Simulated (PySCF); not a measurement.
## Single-point calculation of HfF$_{4}$

- system: HfF$_{4}$, SMILES F[Hf](F)(F)F
- method: PBE0/def2-TZVPP, RKS, dispersion D4, core potentials def2-svp (PySCF 2.14.0)

The geometry was optimised with PBE0-D4/def2-TZVP.

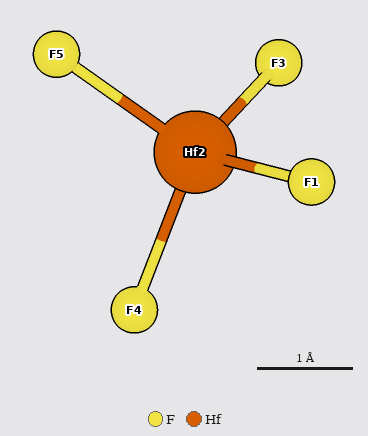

**Figure 1.** The input geometry (ball-and-stick view, seen at a tilt; atoms are numbered from 1 in the order of the input). Sticks mark near contacts. Bond lengths as drawn: F–Hf 1.90 Å.

Input (run.py)
```python
# F[Hf](F)(F)F
from pyscf import gto, dft

mol = gto.M(
    atom='''
F     -0.969690    -0.122162     1.602178
Hf     0.010713     0.028323    -0.014376
F      1.628181    -0.950764     0.140270
F     -1.022656    -0.670152    -1.442883
F      0.405390     1.852317    -0.354777
''',
    charge=0,
    max_memory=1860,
    verbose=3,
    ecp={'Hf': 'def2-svp'},
    basis='def2-tzvpp',
    spin=0,
)

ks = dft.RKS(mol)
ks.xc = 'pbe0'
ks.conv_tol = 1e-10
ks.disp = 'd4'
ks.grids.level = 5
ks.kernel()
if not ks.converged:
    ks = ks.newton().run(ks.mo_coeff, ks.mo_occ)

energy = ks.e_tot
print('Final energy', energy)
```

Hardware: 1 thread of Intel Xeon @ 2.70GHz, 189 GiB of memory available, shared host.

Command:
```bash
OMP_NUM_THREADS=1 python run.py
```

Output
```
converged SCF energy = -447.539959293389
Final energy -447.53995929338936
```

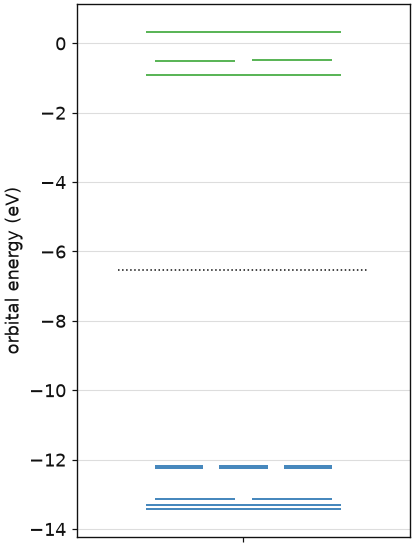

**Figure 2.** Orbital energies near the frontier; the dotted line parts filled from empty levels, and levels within 0.02 eV of each other stand side by side. Highest filled −12.17 eV, lowest empty −0.90 eV, 11.27 eV apart.

Results in brief

- outcome: converged
- total energy: −447.539959 hartree
- dispersion energy: −0.002344 hartree
- basis functions: 180
- HOMO: −12.17 eV
- LUMO: −0.90 eV
- dipole moment: 0.01 D
- wall time: 55 s
- peak memory: 1.6 GiB
